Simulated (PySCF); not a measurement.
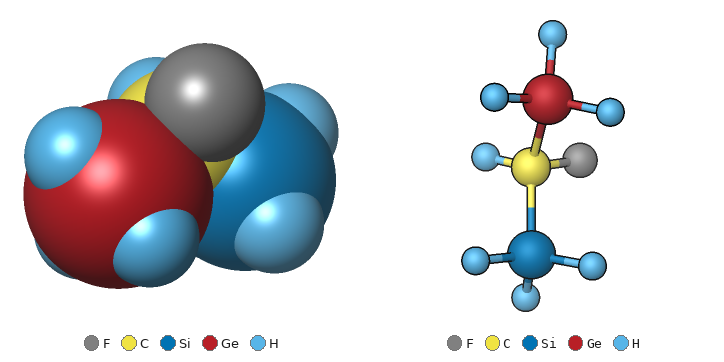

Both panels show the same species.

The geometry was computed by an optimisation with GFN2-xTB. No frequency run is at hand to confirm it as a minimum.

Which formula does it have?

CH₇FGeSi, 11 atoms: 1 carbon, 7 hydrogen, 1 fluorine, 1 germanium and 1 silicon.

Give a SMILES string for it.

F[C@@H]([SiH3])[GeH3]

Which point group does it belong to?

C1.

The parts below concern this one geometry. Atoms keep their numbers from picture to picture.

## Geometry

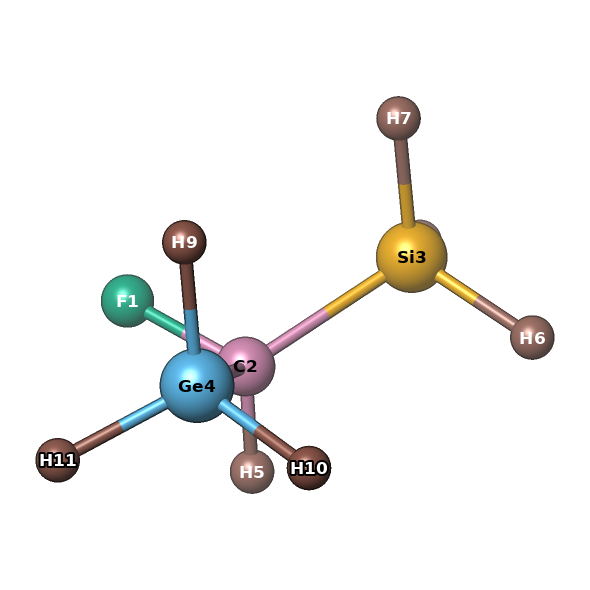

C2 lies behind Ge4. The molecule seen a little off the Ge4–C2 bond, Ge4 in front. Atoms fade into the background with distance from the viewer. No frequency run is at hand to confirm it as a minimum.

What is the torsion angle H9–Ge4–C2–Si3? The sign is positive where the front bond must turn clockwise to cover the back bond.

55°, synclinal (gauche). The bonds about Ge4–C2 are staggered.

## Core levels

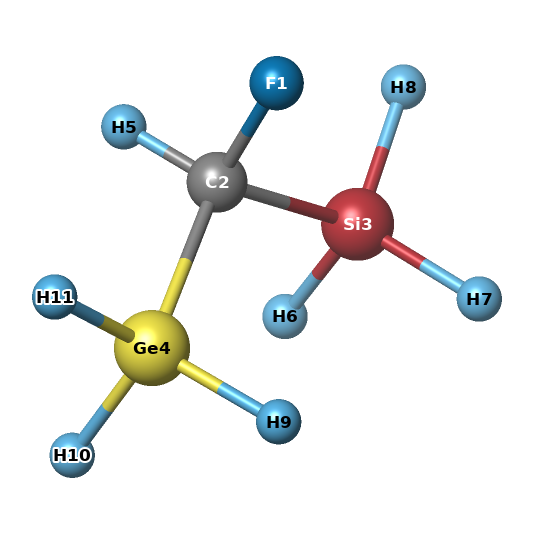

No frequency run is at hand to confirm it as a minimum. Properties computed with delta-SCF UKS SCAN, pcX-2 on the ionised atom, pcseg-1 elsewhere, spin-free X2C (PySCF 2.14.0).

Give the core-electron binding energies (to vacuum; p and d levels without spin–orbit splitting) of F1 1s, C2 1s, Si3 1s, Si3 2p.

```
atom  level  binding energy (eV)
  F1     1s                692.0
  C2     1s                292.0
 Si3     1s               1846.6
 Si3     2p                107.1
```

## Polarisability

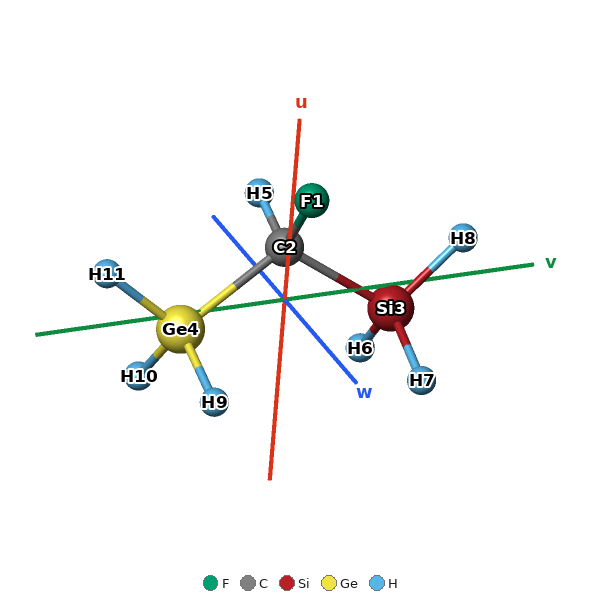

The lines u, v and w are the principal axes of the static dipole polarisability. No frequency run is at hand to confirm it as a minimum. Level of theory: PBE0/def2-SVPD (PySCF 2.14.0).

Along which axis is the molecule most polarisable, and along which least?

Most along v (close to the long direction Si3···Ge4), least along w.

Give the three principal values.

u 67.4, v 85.7, w 64.0 bohr³; mean 72.4, anisotropy 20.3 bohr³.

## Excitation

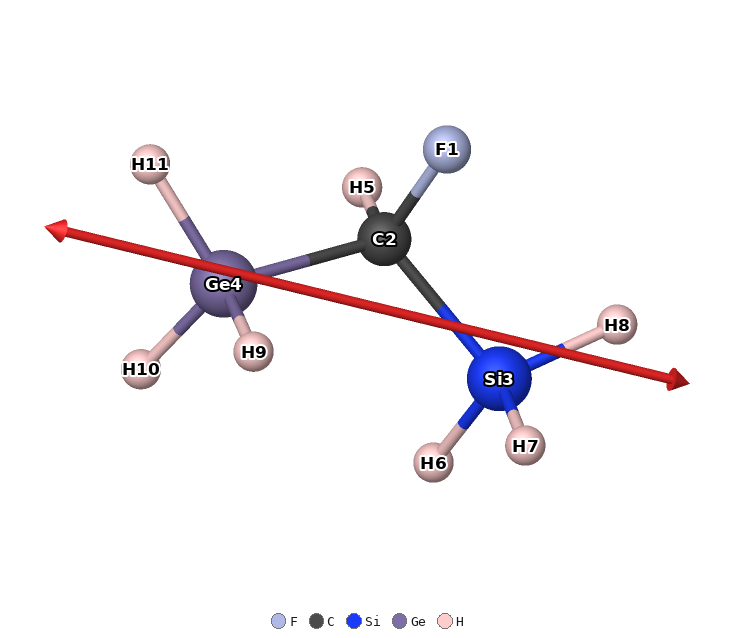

The double arrow shows the direction of the transition dipole to excited singlet state 3 (its length means nothing). No frequency run is at hand to confirm it as a minimum. Properties computed with TDDFT PBE0/def2-SVPD, vertical, gas phase, core orbitals frozen in the response (PySCF 2.14.0).

How is the transition polarised?

Close to the long direction Si3···Ge4.

Where does the transition lie, and how strong is it?

7.67 eV (162 nm), oscillator strength 0.26, mainly HOMO → LUMO+2 (weight 0.58); transition dipole 2.97 D.

The geometry is semi-empirical. Around Ge, Si such bond lengths and angles can be off by a tenth of an ångström or more and by several degrees, and values that hang on the shape move with them.

Run times: of two timed runs behind this (inputs of 11 atoms), the shorter took 16 s of wall time and the longer 26 s, on one thread (processor not recorded). Of these: TDDFT PBE0/def2-SVPD, 16 s.
